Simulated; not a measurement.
# B₂H₄O with the probe Na+: a probe moved round a molecule

How does the energy of B₂H₄O (SMILES BBO) with the probe Na+ change over two coordinates at once? A grid of runs gives the map.

Computed with an electronic-structure code. Level: RKS PBE0-D4/def2-TZVP.

**1. Starting geometry**

7 atoms, charge 0, spin multiplicity 1.

Atoms are counted from 1 here; the program's logs count them from 0.

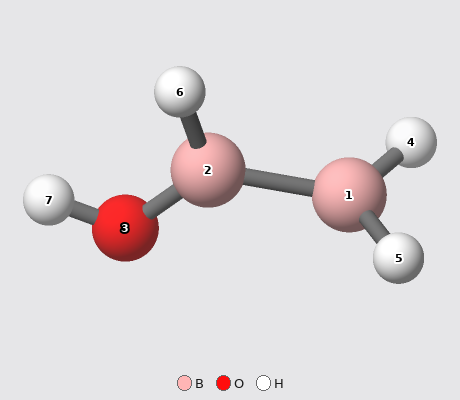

As it starts; boron pink, oxygen red, hydrogen white; atoms are numbered from 1 in the order of the file.

Geometry (Å):

```mol
B2H4O
  3D, bonds by distance, orders not assigned

  7  6  0  0  0  0  0  0  0  0999 V2000
   -1.0052    0.1803   -0.6492 B   0  0
    0.3402    0.0097    0.3370 B   0  0
    1.4265   -0.7740    0.0747 O   0  0
   -2.0073   -0.5027   -0.5051 H   0  0
   -1.0997    1.0793   -1.4703 H   0  0
    0.3103    0.6667    1.3858 H   0  0
    2.0964   -0.7274    0.7814 H   0  0
  1  2  8  0
  1  4  8  0
  1  5  8  0
  2  3  8  0
  2  6  8  0
  3  7  8  0
M  END
```

This geometry comes from a loose relaxation at PBE in a small basis, which is not shown.

**2. Geometry optimisation**

Input file input.yaml:

```yaml
crystal:
  periodic: [false, false, false]
  atoms:
    - { symbol: B, position_ang: [-1.005203, 0.180277, -0.649161] }
    - { symbol: B, position_ang: [0.340203, 0.009704, 0.337021] }
    - { symbol: O, position_ang: [1.426503, -0.773995, 0.074731] }
    - { symbol: H, position_ang: [-2.007286, -0.502721, -0.505099] }
    - { symbol: H, position_ang: [-1.099701, 1.079281, -1.470294] }
    - { symbol: H, position_ang: [0.310305, 0.666749, 1.385806] }
    - { symbol: H, position_ang: [2.096378, -0.727395, 0.781396] }
basis:
  gaussian: { orbitals: def2-TZVP }
hamiltonian:
  xc: pbe0
  dispersion: d4
output:
  forces: true
relax:
  f_tol: 0.003
  max_steps: 120
```

On the command line:

```console
> dft run input.yaml --threads 1 --pin off --max-ram 2560MiB --backend cpu --events-out ev --progress --plain --runs-dir out
```

What it wrote:

```text
Warning: RAYON_NUM_THREADS=1 ignored (pool sized by the plan → 1); use --threads N
The last accepted step is kept in <dir> (removed where the run ends without a failure and the disk answers)
Engine: dft, aarch64-unknown-linux-gnu
Functional definition: PBE0
  parameter a = 0.25
  parameter kappa = 0.804
  parameter beta = 0.06672455060314922
  exchange = (1 - a)*pbe_x(kappa = kappa, mu = beta*pi^2/3) + a*exact_x
  correlation = pbe_c(beta = beta)
665 factors; their error is unknown
mean field evaluation 1: about -3457.6516 eV, gradient 4.6e1 eV
mean field evaluation 2: about -3452.8568 eV, gradient 7.1e1 eV
mean field evaluation 4: about -3461.5715 eV, gradient 1.7e0 eV
mean field evaluation 8: about -3461.5779 eV, gradient 2.3e-2 eV
mean field -3461.57791837 eV, -127.2106421585 hartree, gradient 3.9e-5 eV, S^2 0.000000; 0 other end points of the search recorded, 0 dependent functions left out
the calculation of the forces begins
reference -3461.57794883 eV, -127.2106432775 hartree; 11, 11 occupied and 106, 106 virtual orbitals, 665 factors
relax step   1: F+E_penalty+E_count = -3461.63779340 eV  Δ(F+E_penalty+E_count) = +0.000e0 eV  max|allowed force component| = 6.186e-1 eV/Å  Δτ_max = 0.0000 Å  (24 SCF iters, accepted)
these checks for a lower state are left out or cut short: starts, cluster_reference, orbital_swaps, neighbouring_geometries, increment
665 factors; their error is unknown
mean field evaluation 16: about -3461.6029 eV, gradient 4.6e-3 eV
mean field -3461.60080021 eV, -127.2114830505 hartree, gradient 2.7e-5 eV, S^2 0.000000; 0 other end points of the search recorded, 0 dependent functions left out
the calculation of the forces begins
reference -3461.60083056 eV, -127.2114841658 hartree; 11, 11 occupied and 106, 106 virtual orbitals, 665 factors
relax step   2: F+E_penalty+E_count = -3461.66080454 eV  Δ(F+E_penalty+E_count) = -2.301e-2 eV  max|allowed force component| = 1.913e-1 eV/Å  Δτ_max = 0.0202 Å  (30 SCF iters, accepted)
these checks for a lower state are left out or cut short: starts, cluster_reference, orbital_swaps, neighbouring_geometries, increment
665 factors; their error is unknown
mean field -3461.60288945 eV, -127.2115598287 hartree, gradient 2.7e-5 eV, S^2 0.000000; 0 other end points of the search recorded, 0 dependent functions left out
the calculation of the forces begins
reference -3461.60291975 eV, -127.2115609421 hartree; 11, 11 occupied and 106, 106 virtual orbitals, 665 factors
relax step   3: F+E_penalty+E_count = -3461.66295114 eV  Δ(F+E_penalty+E_count) = -2.147e-3 eV  max|allowed force component| = 1.015e-1 eV/Å  Δτ_max = 0.0152 Å  (29 SCF iters, accepted)
these checks for a lower state are left out or cut short: starts, cluster_reference, orbital_swaps, neighbouring_geometries, increment
665 factors; their error is unknown
mean field evaluation 32: about -3461.6038 eV, gradient 8.2e-5 eV
mean field -3461.60375955 eV, -127.2115918041 hartree, gradient 2.6e-5 eV, S^2 0.000000; 0 other end points of the search recorded, 0 dependent functions left out
the calculation of the forces begins
reference -3461.60378985 eV, -127.2115929178 hartree; 11, 11 occupied and 106, 106 virtual orbitals, 665 factors
relax step   4: F+E_penalty+E_count = -3461.66384354 eV  Δ(F+E_penalty+E_count) = -8.924e-4 eV  max|allowed force component| = 4.399e-2 eV/Å  Δτ_max = 0.0105 Å  (31 SCF iters, accepted)
these checks for a lower state are left out or cut short: starts, cluster_reference, orbital_swaps, neighbouring_geometries, increment
665 factors; their error is unknown
mean field -3461.60412533 eV, -127.2116052464 hartree, gradient 2.6e-5 eV, S^2 0.000000; 0 other end points of the search recorded, 0 dependent functions left out
the calculation of the forces begins
reference -3461.60415566 eV, -127.2116063609 hartree; 11, 11 occupied and 106, 106 virtual orbitals, 665 factors
relax step   5: F+E_penalty+E_count = -3461.66421136 eV  Δ(F+E_penalty+E_count) = -3.678e-4 eV  max|allowed force component| = 1.918e-2 eV/Å  Δτ_max = 0.0104 Å  (29 SCF iters, accepted)
these checks for a lower state are left out or cut short: starts, cluster_reference, orbital_swaps, neighbouring_geometries, increment
665 factors; their error is unknown
mean field -3461.60413231 eV, -127.2116055029 hartree, gradient 2.6e-5 eV, S^2 0.000000; 0 other end points of the search recorded, 0 dependent functions left out
the calculation of the forces begins
reference -3461.60416264 eV, -127.2116066173 hartree; 11, 11 occupied and 106, 106 virtual orbitals, 665 factors
relax step   6: F+E_penalty+E_count = -3461.66422407 eV  Δ(F+E_penalty+E_count) = -1.271e-5 eV  max|allowed force component| = 4.698e-3 eV/Å  Δτ_max = 0.0017 Å  (31 SCF iters, accepted)
these checks for a lower state are left out or cut short: starts, cluster_reference, orbital_swaps, neighbouring_geometries, increment
665 factors; their error is unknown
mean field -3461.60413301 eV, -127.2116055284 hartree, gradient 2.6e-5 eV, S^2 0.000000; 0 other end points of the search recorded, 0 dependent functions left out
the calculation of the forces begins
reference -3461.60416333 eV, -127.2116066428 hartree; 11, 11 occupied and 106, 106 virtual orbitals, 665 factors
relax step   7: F+E_penalty+E_count = -3461.66422518 eV  Δ(F+E_penalty+E_count) = -1.118e-6 eV  max|allowed force component| = 7.807e-4 eV/Å  Δτ_max = 0.0007 Å  (31 SCF iters, accepted)
665 factors; their error is unknown
mean field evaluation 64: about -3457.5952 eV, gradient 4.7e1 eV
mean field -3461.60413301 eV, -127.2116055284 hartree, gradient 2.6e-5 eV, S^2 0.000000; 1 other end points of the search recorded, 0 dependent functions left out
the calculation of the forces begins
reference -3461.60416333 eV, -127.2116066428 hartree; 11, 11 occupied and 106, 106 virtual orbitals, 665 factors
Total energy: -3461.66425551 eV, -127.2138149896 hartree
Atom 0 at    -1.002976     0.182963    -0.642451 Å, force     0.000162    -0.000163    -0.000025 eV/Å
Atom 1 at     0.324457     0.033317     0.361027 Å, force    -0.000323     0.000599     0.000271 eV/Å
Atom 2 at     1.391508    -0.754621     0.073451 Å, force     0.000643    -0.000781    -0.000415 eV/Å
Atom 3 at    -1.975313    -0.508456    -0.517268 Å, force     0.000055     0.000037     0.000080 eV/Å
Atom 4 at    -1.080951     1.049901    -1.467987 Å, force     0.000089    -0.000016     0.000076 eV/Å
Atom 5 at     0.330533     0.663077     1.398787 Å, force    -0.000194     0.000058     0.000145 eV/Å
Atom 6 at     2.073941    -0.734281     0.748839 Å, force    -0.000433     0.000266    -0.000131 eV/Å
Dipole moment:     0.211173     0.019542     0.230714 e Å
```

Wall time 18 s (1 thread of Arm Neoverse V2, shared host); peak memory 0.17 GiB.

Along the way:

```
step  energy from step 1 (eV)  largest force component (eV/Å)
   1                   0.0000                          0.6186
   2                  -0.0230                          0.1913
   3                  -0.0252                          0.1015
   4                  -0.0261                          0.0440
   5                  -0.0264                          0.0192
   6                  -0.0264                          0.0047
   7                  -0.0264                          0.0008
```

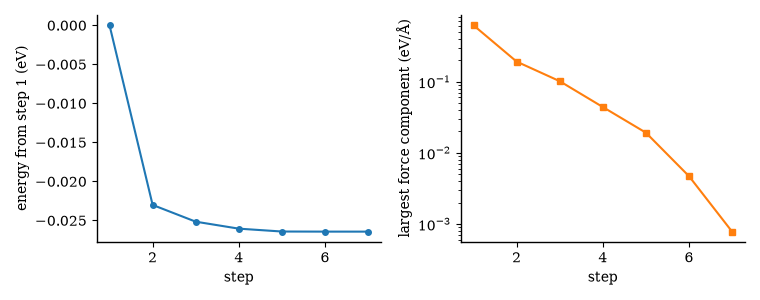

Energy and largest force along the relaxation.

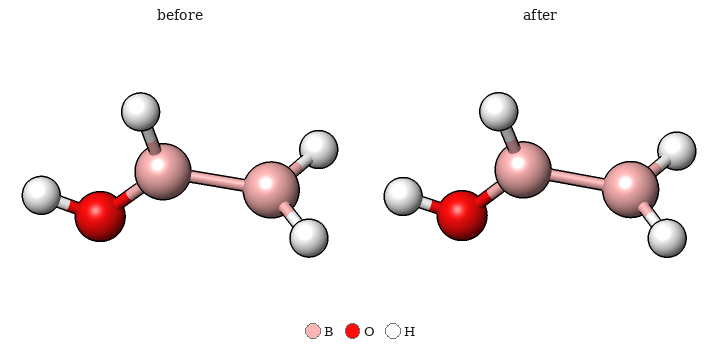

The geometry before (left) and after (right).

Distances of close pairs at the start and the end, largest changes first:

```
 bond  before (Å)  after (Å)  change (Å)
B2–H6       1.238      1.214      -0.024
B1–H4       1.221      1.200      -0.022
B1–H5       1.221      1.200      -0.022
O3–H7       0.975      0.960      -0.014
B2–O3       1.365      1.357      -0.008
B1–B2       1.677      1.671      -0.006
```

**3. Plan of the scan**

The probe is moved over a plane parallel to the molecule's main plane, 3.72 Å above it (x and y are the axes of that plane, centred on the molecule).

- x of the probe's Na atom: 19 values from −3.33 to 3.33 Å
- y of the probe's Na atom: 17 values from −2.96 to 2.96 Å

Nothing else is relaxed (molecule and probe rigid). Energies count from molecule and probe far apart, each relaxed in its own basis (no counterpoise correction). Points are written as (first, second).

The probe Na+ moves over a plane: parallel to the molecule's main plane, 3.72 Å above it. The molecule is turned into the frame of its main axes, as the inputs below show.

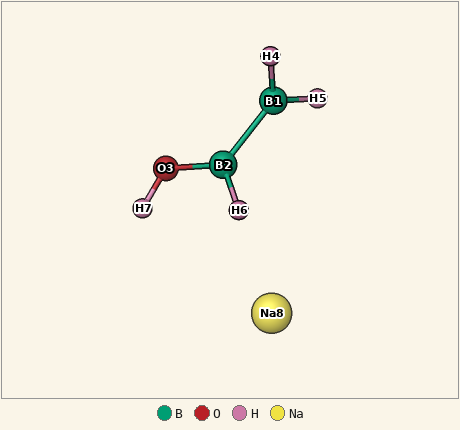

The geometry at (−1.48 Å, 1.48 Å).

Below, 3 of the grid's runs; all are launched alike.

**4. The run at (−1.48 Å, 1.48 Å)**

Input file input.yaml:

```yaml
crystal:
  periodic: [false, false, false]
  atoms:
    - { symbol: B, position_ang: [1.399578, -0.200456, 0.0] }
    - { symbol: B, position_ang: [-0.130755, 0.470008, 0.0] }
    - { symbol: O, position_ang: [-1.268822, -0.269551, 0.0] }
    - { symbol: H, position_ang: [2.001029, -0.411063, -1.016401] }
    - { symbol: H, position_ang: [2.001094, -0.41095, 1.016386] }
    - { symbol: H, position_ang: [-0.224689, 1.680279, 3.7e-05] }
    - { symbol: H, position_ang: [-2.069005, 0.261472, -3.6e-05] }
    - { symbol: Na, position_ang: [-1.48, 1.48, 3.72] }
total_charge: 1
basis:
  gaussian: { orbitals: def2-TZVP }
hamiltonian:
  xc: pbe0
  dispersion: d4
output:
  forces: true
```

On the command line:

```console
> dft run input.yaml --threads 1 --pin off --max-ram 2560MiB --backend cpu --events-out ev --progress --plain --runs-dir out
```

What it wrote:

```text
Warning: RAYON_NUM_THREADS=1 ignored (pool sized by the plan → 1); use --threads N
[... 7 set-up lines as earlier in the session ...]
951 factors; their error is unknown
mean field evaluation 1: about -7856.7935 eV, gradient 8.4e1 eV
mean field evaluation 2: about -7762.8634 eV, gradient 1.7e2 eV
mean field evaluation 4: about -7869.0560 eV, gradient 9.5e0 eV
mean field evaluation 8: about -7869.3642 eV, gradient 2.9e-1 eV
mean field -7869.36436704 eV, -289.1938064420 hartree, gradient 5.0e-5 eV, S^2 0.000000; 0 other end points of the search recorded, 0 dependent functions left out
the calculation of the forces begins
reference -7869.36441006 eV, -289.1938080231 hartree; 16, 16 occupied and 133, 133 virtual orbitals, 951 factors
Total energy: -7869.47311920 eV, -289.1978030101 hartree
Atom 0 at     1.399578    -0.200456     0.000000 Å, force     0.029407    -0.009410    -0.035423 eV/Å
Atom 1 at    -0.130755     0.470008     0.000000 Å, force     0.250541    -0.067873    -0.254967 eV/Å
Atom 2 at    -1.268822    -0.269551     0.000000 Å, force    -0.137263     0.070986     0.407243 eV/Å
Atom 3 at     2.001029    -0.411063    -1.016401 Å, force    -0.064815     0.020331     0.076884 eV/Å
Atom 4 at     2.001094    -0.410950     1.016386 Å, force     0.012387    -0.005721     0.030842 eV/Å
Atom 5 at    -0.224689     1.680279     0.000037 Å, force    -0.089875     0.102805     0.138334 eV/Å
Atom 6 at    -2.069005     0.261472    -0.000036 Å, force    -0.075515    -0.058787    -0.287484 eV/Å
Atom 7 at    -1.480000     1.480000     3.720000 Å, force     0.075133    -0.052332    -0.075428 eV/Å
Dipole moment:    -1.062040     1.088080     2.298646 e Å
```

Wall time 4.5 s (1 thread of Arm Neoverse V2, shared host); peak memory 0.25 GiB.

Energy on the map's scale: −581 cm⁻¹.

**5. The run at (1.85 Å, −0.37 Å)**

input.yaml: that of step 4 with these lines changed.

```diff
@@ -10,3 +10,3 @@
     - { symbol: H, position_ang: [-2.069005, 0.261472, -3.6e-05] }
-    - { symbol: Na, position_ang: [-1.48, 1.48, 3.72] }
+    - { symbol: Na, position_ang: [1.85, -0.37, 3.72] }
 total_charge: 1
```

On the command line:

```console
> dft run input.yaml --threads 1 --pin off --max-ram 2560MiB --backend cpu --events-out ev --progress --plain --runs-dir out
```

What it wrote:

```text
Warning: RAYON_NUM_THREADS=1 ignored (pool sized by the plan → 1); use --threads N
[... 7 set-up lines as earlier in the session ...]
951 factors; their error is unknown
mean field evaluation 1: about -7857.0082 eV, gradient 8.4e1 eV
mean field evaluation 2: about -7759.8600 eV, gradient 1.7e2 eV
mean field evaluation 4: about -7869.2967 eV, gradient 9.9e0 eV
mean field evaluation 8: about -7869.6421 eV, gradient 2.9e-1 eV
mean field -7869.64221230 eV, -289.2040170671 hartree, gradient 6.0e-5 eV, S^2 0.000000; 0 other end points of the search recorded, 0 dependent functions left out
the calculation of the forces begins
reference -7869.64225460 eV, -289.2040186216 hartree; 16, 16 occupied and 133, 133 virtual orbitals, 951 factors
Total energy: -7869.75965541 eV, -289.2083330217 hartree
Atom 0 at     1.399578    -0.200456     0.000000 Å, force    -0.275039     0.061159    -0.369466 eV/Å
Atom 1 at    -0.130755     0.470008     0.000000 Å, force    -0.415189    -0.013532    -0.101864 eV/Å
Atom 2 at    -1.268822    -0.269551     0.000000 Å, force     0.381854     0.097313     0.165488 eV/Å
Atom 3 at     2.001029    -0.411063    -1.016401 Å, force     0.038879    -0.000048     0.214763 eV/Å
Atom 4 at     2.001094    -0.410950     1.016386 Å, force     0.298722    -0.096205     0.406568 eV/Å
Atom 5 at    -0.224689     1.680279     0.000037 Å, force     0.085804    -0.044315     0.032431 eV/Å
Atom 6 at    -2.069005     0.261472    -0.000036 Å, force    -0.106421     0.009009    -0.090184 eV/Å
Atom 7 at     1.850000    -0.370000     3.720000 Å, force    -0.008612    -0.013380    -0.257736 eV/Å
Dipole moment:     0.917094    -0.022356     2.176084 e Å
```

Run time: 4.6 s. Hardware: 1 thread of Arm Neoverse V2, shared host; peak memory 0.25 GiB.

On the map this point reads −2892 cm⁻¹.

**6. The run at (1.85 Å, 2.59 Å)**

input.yaml: that of step 5 with these lines changed.

```diff
@@ -10,3 +10,3 @@
     - { symbol: H, position_ang: [-2.069005, 0.261472, -3.6e-05] }
-    - { symbol: Na, position_ang: [1.85, -0.37, 3.72] }
+    - { symbol: Na, position_ang: [1.85, 2.59, 3.72] }
 total_charge: 1
```

On the command line:

```console
> dft run input.yaml --threads 1 --pin off --max-ram 2560MiB --backend cpu --events-out ev --progress --plain --runs-dir out
```

What it wrote:

```text
Warning: RAYON_NUM_THREADS=1 ignored (pool sized by the plan → 1); use --threads N
[... 7 set-up lines as earlier in the session ...]
951 factors; their error is unknown
mean field evaluation 1: about -7856.6775 eV, gradient 8.4e1 eV
mean field evaluation 2: about -7754.3398 eV, gradient 1.8e2 eV
mean field evaluation 4: about -7869.0947 eV, gradient 9.9e0 eV
mean field evaluation 8: about -7869.4242 eV, gradient 2.9e-1 eV
mean field -7869.42428834 eV, -289.1960085091 hartree, gradient 5.8e-5 eV, S^2 0.000000; 0 other end points of the search recorded, 0 dependent functions left out
the calculation of the forces begins
reference -7869.42433046 eV, -289.1960100570 hartree; 16, 16 occupied and 133, 133 virtual orbitals, 951 factors
Total energy: -7869.51813218 eV, -289.1994572066 hartree
Atom 0 at     1.399578    -0.200456     0.000000 Å, force    -0.094551    -0.065271    -0.161880 eV/Å
Atom 1 at    -0.130755     0.470008     0.000000 Å, force    -0.227588    -0.262770    -0.104421 eV/Å
Atom 2 at    -1.268822    -0.269551     0.000000 Å, force     0.319073     0.227296     0.097388 eV/Å
Atom 3 at     2.001029    -0.411063    -1.016401 Å, force    -0.016579     0.015273     0.097581 eV/Å
Atom 4 at     2.001094    -0.410950     1.016386 Å, force     0.126397     0.065731     0.133650 eV/Å
Atom 5 at    -0.224689     1.680279     0.000037 Å, force     0.002092     0.127772     0.087121 eV/Å
Atom 6 at    -2.069005     0.261472    -0.000036 Å, force    -0.099856    -0.037467    -0.071880 eV/Å
Atom 7 at     1.850000     2.590000     3.720000 Å, force    -0.008988    -0.070563    -0.077560 eV/Å
Dipole moment:     0.981304     1.804766     2.324458 e Å
```

Wall time 4.4 s (1 thread of Arm Neoverse V2, shared host); peak memory 0.25 GiB.

Energy on the map's scale: −944 cm⁻¹.

**7. Energy over the grid**

323 points were computed. Energies in cm⁻¹, from molecule and probe far apart, each relaxed in its own basis (no counterpoise correction); the table lists every other line.

| y of the probe's Na atom (Å) ↓, x of the probe's Na atom (Å) → | −3.33 | −2.59 | −1.85 | −1.11 | −0.37 | 0.37 | 1.11 | 1.85 | 2.59 | 3.33 |
| --- | --- | --- | --- | --- | --- | --- | --- | --- | --- | --- |
| 2.96 | 530 | 320 | 28 | −288 | −552 | −714 | −771 | −751 | −686 | −600 |
| 2.22 | 517 | 248 | −120 | −513 | −846 | −1070 | −1177 | −1173 | −1076 | −920 |
| 1.48 | 422 | 84 | −354 | −799 | −1186 | −1493 | −1694 | −1739 | −1608 | −1353 |
| 0.74 | 221 | −197 | −698 | −1173 | −1585 | −1964 | −2263 | −2357 | −2189 | −1822 |
| 0.00 | −57 | −546 | −1094 | −1574 | −1973 | −2364 | −2697 | −2801 | −2606 | −2167 |
| −0.74 | −328 | −845 | −1390 | −1836 | −2178 | −2507 | −2795 | −2880 | −2684 | −2243 |
| −1.48 | −511 | −989 | −1466 | −1835 | −2091 | −2317 | −2516 | −2574 | −2404 | −2032 |
| −2.22 | −581 | −969 | −1340 | −1613 | −1785 | −1913 | −2018 | −2040 | −1916 | −1656 |
| −2.96 | −564 | −852 | −1116 | −1304 | −1413 | −1476 | −1515 | −1511 | −1429 | −1271 |

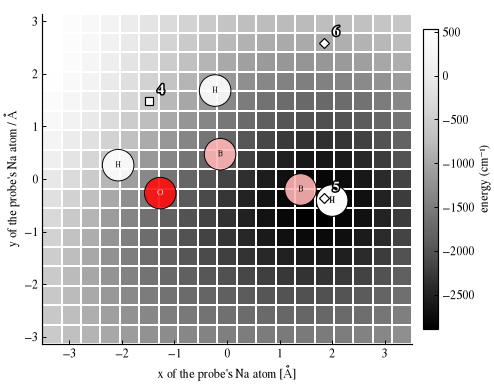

The map; numbers mark the steps of this session that print a point's run. The picture shows one coloured cell a grid point, labelled circles for the molecule's atoms, projected on the plane.

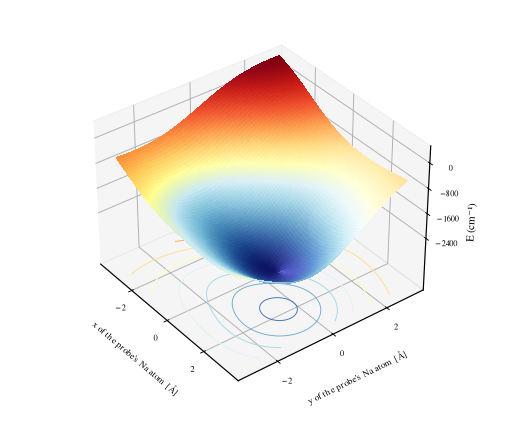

The same map in relief. Drawn: a relief with its contours projected below. Between grid points the surface is interpolated.

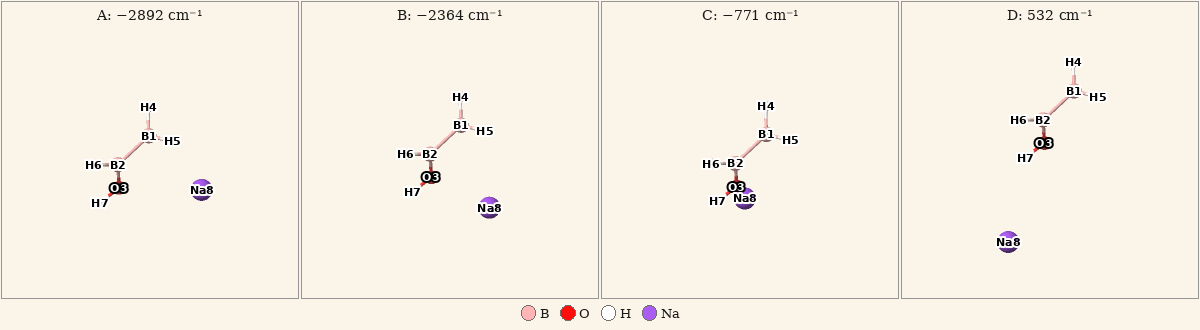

Structures on the grid, at one scale: A at (1.85 Å, −0.37 Å); B at (0.37 Å, 0.00 Å); C at (1.11 Å, 2.96 Å); D at (−3.33 Å, 2.59 Å).

On the same grid, charge on the probe (e):

```
y of the probe's Na atom (Å) ↓, x of the probe's Na atom (Å) →  −3.33  −2.59  −1.85  −1.11  −0.37   0.37   1.11   1.85   2.59   3.33
                                                          2.96  0.997  0.995  0.992  0.988  0.986  0.986  0.988  0.990  0.992  0.994
                                                          2.22  0.995  0.992  0.988  0.983  0.980  0.979  0.980  0.982  0.986  0.990
                                                          1.48  0.993  0.989  0.983  0.978  0.974  0.970  0.967  0.968  0.974  0.982
                                                          0.74  0.991  0.985  0.978  0.973  0.968  0.958  0.949  0.947  0.958  0.972
                                                          0.00  0.990  0.983  0.976  0.971  0.964  0.950  0.936  0.934  0.948  0.966
                                                         −0.74  0.990  0.984  0.978  0.974  0.967  0.954  0.939  0.938  0.951  0.968
                                                         −1.48  0.992  0.988  0.984  0.980  0.976  0.967  0.957  0.954  0.963  0.975
                                                         −2.22  0.994  0.992  0.989  0.987  0.985  0.981  0.976  0.974  0.978  0.984
                                                         −2.96  0.996  0.995  0.993  0.992  0.992  0.990  0.988  0.988  0.989  0.992
```

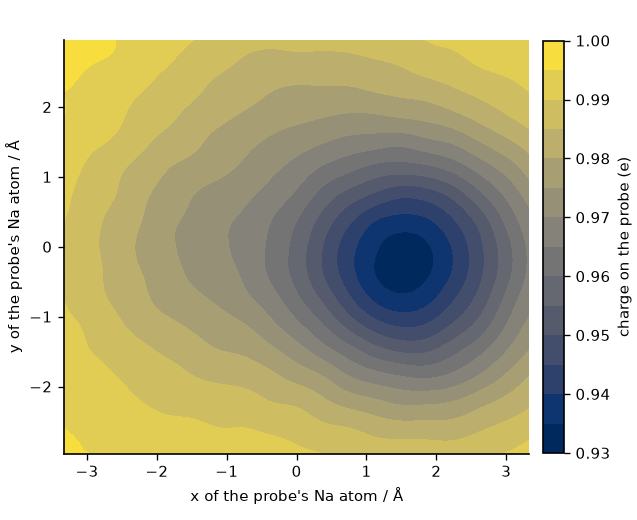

The charge on the probe over the grid. The picture shows filled contours.

**8. What came out**

| quantity | value |
| --- | --- |
| lowest point | (1.85 Å, −0.37 Å) [nearest 1 H at 2.71 Å], −2892 cm⁻¹ |
| highest computed point | (−3.33 Å, 2.59 Å), 3424 cm⁻¹ above the lowest |
| charge on the probe (e) | 0.932 at (1.48 Å, −0.37 Å) to 0.997 at (−3.33 Å, 2.96 Å); 0.934 at the lowest point |
| time for the whole task | 25 min on 1 thread, shared host |

**Reading.** The lowest computed point is at (1.85 Å, −0.37 Å) [nearest 1 H at 2.71 Å], −2892 cm⁻¹ from molecule and probe far apart, each relaxed in its own basis (no counterpoise correction). The grid shows no well of another kind. The highest computed point, (−3.33 Å, 2.59 Å), lies 3424 cm⁻¹ above the lowest. Near the minimum the curvatures are about 0.067 and 0.094 eV/Å² along the soft and the stiff direction. No counterpoise correction was made, so wells between separate parts tend to come out somewhat too deep.
